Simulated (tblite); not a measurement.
CH7NO3Si: geometry relaxation (part 1 of 2)

- system: CH7NO3Si, SMILES CN[Si](O)(O)O
- method: GFN2-xTB geometry optimisation, gas phase (tblite 0.8.0)

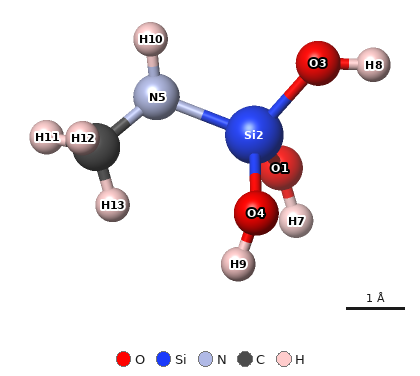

Fig. 1: The input geometry (ball-and-stick view, seen at a tilt; atoms are numbered from 1 in the order of the input).

Input file:
```
{"job": {"kind": "relax", "xc": "GFN2-xTB", "basis": "xTB"}, "charge": 0, "multiplicity": 1}
O     -1.591714    -1.846003     0.584071
Si    -0.030790    -1.024125     0.585249
O      0.749629    -1.212765    -0.970014
O      0.988028    -1.713930     1.858198
N     -0.287444     0.746830     0.947896
C     -0.117128     1.164219     2.293890
H     -1.824641    -2.597357     1.168063
H      0.776359    -2.028957    -1.482397
H      0.717207    -1.957352     2.740916
H      0.049497     1.409565     0.212829
H     -0.801236     1.926173     2.532946
H      0.834597     1.525650     2.437268
H     -0.293258     0.360582     2.952814
```

The first line tells a small driver script what to run in tblite; the rest is the geometry in Å.

Launch command:
```bash
OMP_NUM_THREADS=1 python <driver script> task.json out
```

Log:
```
step      E/eV     max force
  0    -616.67692    3.753
  1    -617.18763    1.781
  2    -617.57225    1.094
  3    -617.65240    1.046
  4    -617.72685    0.676
  5    -617.77453    0.685
  6    -617.80798    0.513
  7    -617.83491    0.470
  8    -617.85351    0.478
  9    -617.86262    0.293
 10    -617.86753    0.257
 11    -617.87304    0.239
 12    -617.87925    0.292
 13    -617.88392    0.189
 14    -617.88736    0.145
 15    -617.89103    0.219
 16    -617.89533    0.324
 17    -617.89894    0.273
 18    -617.90128    0.134
 19    -617.90307    0.103
 20    -617.90521    0.163
 21    -617.90772    0.217
 22    -617.90980    0.161
 23    -617.91125    0.132
 24    -617.91266    0.125
 25    -617.91463    0.161
 26    -617.91666    0.159
 27    -617.91825    0.137
 28    -617.92041    0.136
 29    -617.92366    0.147
 30    -617.92812    0.182
 31    -617.93117    0.243
 32    -617.91503    0.838
 33    -617.93332    0.135
 34    -617.93439    0.125
 35    -617.93845    0.320
 36    -617.94091    0.213
 37    -617.94680    0.156
 38    -617.94893    0.161
 39    -617.95902    0.588
 40    -617.96424    0.202
 41    -617.96940    0.197
 42    -617.97259    0.497
 43    -617.97561    0.340
 44    -617.98219    0.256
 45    -617.99173    0.474
 46    -618.00041    0.286
 47    -618.00478    0.726
 48    -618.01552    0.306
 49    -618.02112    0.213
 50    -618.02542    0.151
 51    -618.02919    0.181
 52    -618.03175    0.146
 53    -618.03544    0.268
 54    -618.03985    0.143
 55    -618.04407    0.146
 56    -618.04658    0.126
 57    -618.04850    0.130
 58    -618.05064    0.152
 59    -618.05362    0.135
 60    -618.05637    0.131
 61    -618.05819    0.138
 62    -618.05918    0.133
 63    -618.05999    0.070
 64    -618.06117    0.076
 65    -618.06228    0.065
 66    -618.06312    0.064
 67    -618.06371    0.087
 68    -618.06443    0.115
 69    -618.06594    0.138
 70    -618.06749    0.143
 71    -618.06866    0.124
 72    -618.06950    0.149
 73    -618.07021    0.114
 74    -618.07086    0.085
 75    -618.07133    0.037
 76    -618.07155    0.055
 77    -618.07170    0.030
 78    -618.07190    0.037
 79    -618.07219    0.047
 80    -618.07240    0.039
 81    -618.07254    0.028
 82    -618.07263    0.023
 83    -618.07279    0.037
 84    -618.07303    0.053
 85    -618.07332    0.050
 86    -618.07356    0.042
 87    -618.07374    0.037
 88    -618.07393    0.043
 89    -618.07418    0.046
 90    -618.07444    0.039
 91    -618.07461    0.022
 92    -618.07471    0.024
 93    -618.07481    0.024
 94    -618.07491    0.028
 95    -618.07500    0.030
 96    -618.07506    0.027
 97    -618.07512    0.026
 98    -618.07520    0.028
 99    -618.07530    0.040
100    -618.07542    0.033
101    -618.07554    0.031
102    -618.07566    0.029
103    -618.07575    0.027
104    -618.07582    0.027
105    -618.07590    0.027
106    -618.07602    0.035
107    -618.07622    0.042
108    -618.07647    0.035
109    -618.07668    0.028
110    -618.07682    0.040
111    -618.07691    0.031
112    -618.07703    0.034
113    -618.07718    0.036
114    -618.07732    0.044
115    -618.07755    0.049
116    -618.07783    0.058
117    -618.07833    0.047
118    -618.07865    0.047
119    -618.07905    0.057
120    -618.07948    0.071
121    -618.07877    0.221
122    -618.08007    0.061
123    -618.08040    0.057
124    -618.08099    0.156
125    -618.08176    0.048
126    -618.08224    0.047
127    -618.08063    0.275
128    -618.08330    0.024
129    -618.08362    0.031
130    -618.08378    0.107
131    -618.08409    0.040
132    -618.08423    0.036
133    -618.08512    0.062
134    -618.08547    0.051
135    -618.08589    0.061
136    -618.08630    0.046
137    -618.08659    0.042
138    -618.08677    0.037
139    -618.08689    0.072
140    -618.08709    0.042
141    -618.08729    0.032
142    -618.08755    0.031
143    -618.08767    0.033
144    -618.08782    0.033
145    -618.08797    0.031
146    -618.08823    0.054
147    -618.08873    0.050
148    -618.08974    0.072
149    -618.09126    0.091
150    -618.09295    0.117
151    -618.09449    0.083
152    -618.09543    0.052
153    -618.09594    0.054
154    -618.09672    0.075
155    -618.09719    0.063
156    -618.09753    0.033
157    -618.09771    0.023
158    -618.09787    0.030
159    -618.09796    0.029
160    -618.09803    0.024
161    -618.09807    0.025
162    -618.09810    0.013
163    -618.09812    0.009
164    -618.09813    0.008
165    -618.09814    0.007
```

Trajectory as extended XYZ (Å, eV, eV/Å), 29 frames, from step=0 to step=165:
```
13
Properties=species:S:1:pos:R:3:forces:R:3 step=0 energy=-616.67692
O    -1.5917   -1.8460    0.5841    1.9290   0.4670   0.4080
Si   -0.0308   -1.0241    0.5852   -0.0190  -0.5130  -0.0110
O     0.7496   -1.2128   -0.9700   -1.1450   0.3430   2.3360
O     0.9880   -1.7139    1.8582   -1.1220   0.7380  -2.0040
N    -0.2874    0.7468    0.9479    0.3100  -2.5670  -2.7210
C    -0.1171    1.1642    2.2939   -0.7050  -0.2020  -0.5310
H    -1.8246   -2.5974    1.1681    0.6130   0.9770  -0.5860
H     0.7764   -2.0290   -1.4824   -0.2510   0.3130   0.6600
H     0.7172   -1.9574    2.7409   -0.3150   0.1780  -0.3300
H     0.0495    1.4096    0.2128   -0.4210  -0.8390   1.1320
H    -0.8012    1.9262    2.5329   -1.1200   1.1940   0.2660
H     0.8346    1.5256    2.4373    2.4420   0.8720   0.6580
H    -0.2933    0.3606    2.9528   -0.1950  -0.9610   0.7230
13
Properties=species:S:1:pos:R:3:forces:R:3 step=6 energy=-617.80798
O    -1.4796   -1.7995    0.5732   -0.2410  -0.0040  -0.1430
Si   -0.0348   -1.0473    0.6169    0.0200  -0.0660  -0.0830
O     0.6828   -1.1821   -0.8215    0.1720   0.3810  -0.1450
O     0.9390   -1.7135    1.7406    0.3070  -0.3240  -0.0770
N    -0.2502    0.6248    0.9401   -0.0580  -0.1000  -0.3750
C    -0.1116    1.1457    2.2691   -0.1030  -0.0330   0.0580
H    -1.7471   -2.5143    1.1391    0.0890   0.0160   0.1030
H     0.7294   -1.9682   -1.3558   -0.1400  -0.0750   0.2280
H     0.6788   -1.9084    2.6308   -0.1300   0.0490   0.1080
H     0.0101    1.3027    0.2443   -0.0810  -0.0910  -0.0950
H    -0.8291    1.9332    2.4696   -0.2440   0.2590  -0.0730
H     0.8804    1.5340    2.4499    0.4580   0.1740   0.1520
H    -0.2991    0.3453    2.9655   -0.0500  -0.1850   0.3430
13
Properties=species:S:1:pos:R:3:forces:R:3 step=12 energy=-617.87925
O    -1.4788   -1.7996    0.5473    0.0320  -0.0580  -0.0960
Si   -0.0167   -1.0669    0.6066   -0.0400   0.2830   0.0600
O     0.7032   -1.1163   -0.8396   -0.0520  -0.0470   0.0520
O     0.9471   -1.8045    1.7046   -0.0020  -0.1820  -0.0360
N    -0.2471    0.5999    0.9467    0.0930   0.0130   0.0730
C    -0.1106    1.1496    2.2764    0.0040   0.0420  -0.0090
H    -1.7160   -2.4909    1.1555   -0.0140  -0.0150   0.0520
H     0.6942   -1.9591   -1.2805    0.0630  -0.0560  -0.1500
H     0.6604   -1.8802    2.6084    0.0320   0.0330   0.0260
H    -0.0179    1.2638    0.2234   -0.0580  -0.0690   0.0980
H    -0.8406    1.9497    2.4349    0.0690  -0.0070  -0.0290
H     0.8965    1.5422    2.4723   -0.0820   0.0100  -0.0420
H    -0.3047    0.3649    3.0059   -0.0450   0.0520   0.0020
13
Properties=species:S:1:pos:R:3:forces:R:3 step=18 energy=-617.90128
O    -1.4585   -1.8336    0.5106   -0.0680  -0.0160  -0.0380
Si   -0.0118   -1.0698    0.6092   -0.0340  -0.1150  -0.0610
O     0.6927   -1.1207   -0.8449    0.0400   0.0320  -0.0190
O     0.9105   -1.9048    1.6789   -0.0110   0.0860   0.0330
N    -0.2232    0.5923    0.9735    0.0090  -0.0800   0.0130
C    -0.1112    1.1689    2.2913    0.0200  -0.0120  -0.0330
H    -1.7087   -2.4701    1.1731   -0.0420   0.0330   0.0040
H     0.7077   -1.9565   -1.3039   -0.0010   0.0420   0.0100
H     0.6874   -1.8549    2.6031    0.0840   0.0050   0.0080
H    -0.0487    1.2563    0.2378   -0.0130  -0.0330   0.0430
H    -0.8333    1.9807    2.4200    0.0240  -0.0220  -0.0350
H     0.8944    1.5640    2.4798   -0.0270  -0.0010   0.0680
H    -0.3282    0.4007    3.0332    0.0200   0.0810   0.0050
13
Properties=species:S:1:pos:R:3:forces:R:3 step=24 energy=-617.91266
O    -1.4702   -1.8669    0.4673    0.0750  -0.0080   0.0500
Si   -0.0262   -1.0967    0.5999    0.0510  -0.0730   0.0210
O     0.6974   -1.1134   -0.8462   -0.0130  -0.0070  -0.0040
O     0.8887   -1.9363    1.6702   -0.0040   0.0000   0.0350
N    -0.1996    0.5592    0.9983   -0.0230   0.0480  -0.0040
C    -0.1058    1.1739    2.2962   -0.0130  -0.0050   0.0780
H    -1.7316   -2.4393    1.1833   -0.1090   0.0290  -0.0530
H     0.7196   -1.9379   -1.3249   -0.0080   0.0400   0.0110
H     0.7437   -1.8306    2.6051    0.0460   0.0370  -0.0310
H    -0.0754    1.2269    0.2595    0.0060   0.0040  -0.1080
H    -0.8229    1.9930    2.3837   -0.0490   0.0210  -0.0220
H     0.8914    1.5784    2.5049    0.0570  -0.0240  -0.0330
H    -0.3399    0.4423    3.0645   -0.0150  -0.0620   0.0600
13
Properties=species:S:1:pos:R:3:forces:R:3 step=30 energy=-617.92812
O    -1.4431   -1.9245    0.4243   -0.0280  -0.0440   0.0140
Si   -0.0165   -1.1414    0.6139   -0.0550   0.1640   0.0550
O     0.6936   -1.0956   -0.8382    0.0190   0.0030   0.0250
O     0.8815   -1.9874    1.6850    0.0370  -0.0680   0.0320
N    -0.1806    0.5186    1.0252   -0.0390  -0.0150   0.0240
C    -0.1063    1.1739    2.3111   -0.0040  -0.0380  -0.0940
H    -1.8627   -2.3661    1.1592    0.0570   0.1060  -0.0760
H     0.7300   -1.8916   -1.3589   -0.0300  -0.0410   0.0060
H     0.8694   -1.7572    2.6070    0.0460   0.0560   0.0150
H    -0.1109    1.1684    0.2580    0.0100  -0.0540   0.1090
H    -0.8205    2.0030    2.3377    0.0670  -0.0290   0.0650
H     0.8972    1.5699    2.5223   -0.0580   0.0050  -0.0540
H    -0.3620    0.4825    3.1153   -0.0230  -0.0460  -0.1230
13
Properties=species:S:1:pos:R:3:forces:R:3 step=36 energy=-617.94091
O    -1.4196   -1.9507    0.4025   -0.1110  -0.1010   0.0820
Si   -0.0101   -1.1565    0.6371    0.0360  -0.0630  -0.0730
O     0.6953   -1.0900   -0.8180    0.0640  -0.0320   0.0080
O     0.8925   -2.0022    1.7107   -0.1060   0.0760   0.0700
N    -0.2015    0.4982    1.0347   -0.0790   0.0170  -0.0140
C    -0.1109    1.1615    2.3063    0.0030  -0.0110   0.0520
H    -1.9417   -2.2965    1.1246    0.1460   0.1220  -0.0970
H     0.7177   -1.8718   -1.3614   -0.0350  -0.0280   0.0370
H     0.9566   -1.6966    2.6109    0.0610   0.0040  -0.0840
H    -0.1152    1.1367    0.2653    0.0200   0.0630  -0.0720
H    -0.8109    1.9989    2.3434   -0.0380   0.0200   0.0200
H     0.8942    1.5558    2.5063    0.0080  -0.0430   0.0190
H    -0.3773    0.4659    3.0994    0.0310  -0.0240   0.0530
13
Properties=species:S:1:pos:R:3:forces:R:3 step=42 energy=-617.97259
O    -1.3778   -2.0004    0.3540   -0.2840  -0.0120   0.4080
Si   -0.0115   -1.1527    0.6393    0.0170  -0.0530  -0.0660
O     0.7589   -1.1262   -0.7847    0.0760  -0.0470  -0.0810
O     0.8307   -1.9817    1.7694   -0.0160   0.1280   0.3230
N    -0.3007    0.5019    1.0146    0.0610  -0.0150   0.0110
C    -0.1341    1.1277    2.3030    0.0360  -0.0310   0.0770
H    -1.9829   -2.1484    1.0866    0.2260   0.0270  -0.3520
H     0.6676   -1.8926   -1.3452    0.0120   0.0330   0.0230
H     1.1132   -1.5871    2.5947   -0.0420  -0.0280  -0.3320
H    -0.0990    1.1374    0.2587   -0.0580   0.0190   0.0540
H    -0.8125    1.9786    2.4049   -0.0040  -0.0130  -0.0400
H     0.8881    1.4843    2.4788    0.0360   0.0310  -0.0340
H    -0.3711    0.4117    3.0876   -0.0600  -0.0380   0.0110
13
Properties=species:S:1:pos:R:3:forces:R:3 step=48 energy=-618.01552
O    -1.3718   -2.0210    0.3450    0.1110   0.0600  -0.0240
Si   -0.0063   -1.1757    0.6369   -0.1690   0.0640   0.1150
O     0.8425   -1.2029   -0.7433    0.0970   0.2000   0.1400
O     0.7492   -1.9123    1.8810   -0.1220  -0.1130   0.0700
N    -0.3347    0.4748    1.0161    0.0510  -0.0590   0.0690
C    -0.1373    1.0745    2.3160   -0.0480  -0.0070  -0.0320
H    -2.0587   -2.0201    1.0047    0.0240  -0.0460   0.0080
H     0.6445   -1.8926   -1.3607   -0.0480  -0.2260  -0.2000
H     1.2796   -1.4151    2.4943    0.0800   0.0360  -0.0810
H    -0.1347    1.1449    0.2958   -0.0480   0.0370  -0.1820
H    -0.8114    1.9273    2.4230    0.0780   0.0680   0.0200
H     0.8979    1.4115    2.4565   -0.0660   0.0430   0.1210
H    -0.3896    0.3594    3.0966    0.0610  -0.0570  -0.0240
13
Properties=species:S:1:pos:R:3:forces:R:3 step=54 energy=-618.03985
O    -1.3790   -2.0122    0.3223   -0.0290   0.0310   0.0010
Si   -0.0147   -1.1806    0.6345   -0.0450   0.0880   0.0220
O     0.8738   -1.2437   -0.7260   -0.0090   0.0280   0.0780
O     0.6655   -1.8899    1.9380   -0.0560  -0.0400  -0.0250
N    -0.2959    0.4754    1.0195    0.0230   0.0480   0.0070
C    -0.1329    1.0719    2.3277    0.0130   0.0400  -0.0470
H    -2.0496   -2.0325    0.9999    0.0310  -0.0630  -0.0410
H     0.6576   -1.9034   -1.3794   -0.0230   0.0050   0.0620
H     1.3248   -1.3886    2.4056    0.1270  -0.0570   0.0340
H    -0.1936    1.1524    0.2813   -0.0090  -0.0260   0.0280
H    -0.7931    1.9381    2.4231   -0.0470  -0.0930   0.0380
H     0.8905    1.4211    2.5143    0.0630  -0.0170  -0.0370
H    -0.3844    0.3445    3.1009   -0.0400   0.0580  -0.1200
13
Properties=species:S:1:pos:R:3:forces:R:3 step=60 energy=-618.05637
O    -1.3897   -1.9763    0.3058   -0.1010   0.0030   0.0720
Si   -0.0298   -1.1479    0.6430    0.0500  -0.0940  -0.0560
O     0.8805   -1.2400   -0.7023   -0.0370  -0.0190  -0.0060
O     0.6099   -1.8830    1.9545    0.0640   0.0790   0.0560
N    -0.2667    0.5130    1.0040   -0.0340   0.0220  -0.0500
C    -0.1214    1.0916    2.3165   -0.0460  -0.0340   0.0390
H    -2.0168   -2.1146    1.0122    0.0540  -0.0120  -0.0870
H     0.6544   -1.9158   -1.3377    0.0230   0.0610   0.0700
H     1.3506   -1.4602    2.3834   -0.0380  -0.1070  -0.0640
H    -0.2109    1.1842    0.2570    0.0340   0.0140   0.0560
H    -0.8075    1.9287    2.4498    0.0160   0.0880  -0.0720
H     0.9012    1.4346    2.5216   -0.0360   0.0470  -0.0300
H    -0.3849    0.3381    3.0540    0.0530  -0.0490   0.0720
13
Properties=species:S:1:pos:R:3:forces:R:3 step=66 energy=-618.06312
O    -1.4123   -1.9501    0.3021   -0.0050  -0.0150   0.0040
Si   -0.0401   -1.1415    0.6438   -0.0050  -0.0220   0.0080
O     0.8720   -1.2220   -0.6983    0.0110   0.0130  -0.0060
O     0.5818   -1.8994    1.9508   -0.0140   0.0030   0.0350
N    -0.2413    0.5227    1.0041   -0.0460   0.0030   0.0110
C    -0.1225    1.1068    2.3167    0.0140   0.0230   0.0080
H    -1.9916   -2.1883    1.0204    0.0100   0.0180  -0.0200
H     0.6700   -1.9137   -1.3215    0.0060  -0.0060  -0.0140
H     1.3544   -1.5336    2.3714    0.0080  -0.0250  -0.0570
H    -0.2130    1.2023    0.2638    0.0460  -0.0430   0.0100
H    -0.8107    1.9477    2.4224   -0.0270  -0.0240   0.0300
H     0.8922    1.4686    2.5245    0.0260   0.0380  -0.0220
H    -0.3698    0.3530    3.0614   -0.0240   0.0370   0.0150
13
Properties=species:S:1:pos:R:3:forces:R:3 step=72 energy=-618.06950
O    -1.4119   -1.9530    0.2890   -0.0700  -0.0640   0.1150
Si   -0.0450   -1.1494    0.6552   -0.0260   0.0160   0.0090
O     0.8711   -1.2093   -0.6865    0.0300  -0.0100   0.0010
O     0.5777   -1.9147    1.9585    0.0410   0.0300   0.0130
N    -0.2821    0.5120    1.0208    0.0560  -0.0090  -0.0020
C    -0.1299    1.1194    2.3207   -0.0150   0.0200  -0.0120
H    -2.0030   -2.1875    1.0014    0.0540   0.0370  -0.0920
H     0.6797   -1.9012   -1.3137    0.0080   0.0150   0.0010
H     1.3845   -1.5749    2.3373   -0.0440  -0.0510  -0.0390
H    -0.1705    1.1769    0.2746   -0.0080   0.0000  -0.0160
H    -0.8287    1.9524    2.4189   -0.0090   0.0220   0.0550
H     0.8855    1.4991    2.4974   -0.0250  -0.0070  -0.0220
H    -0.3585    0.3829    3.0881    0.0060   0.0030  -0.0100
```
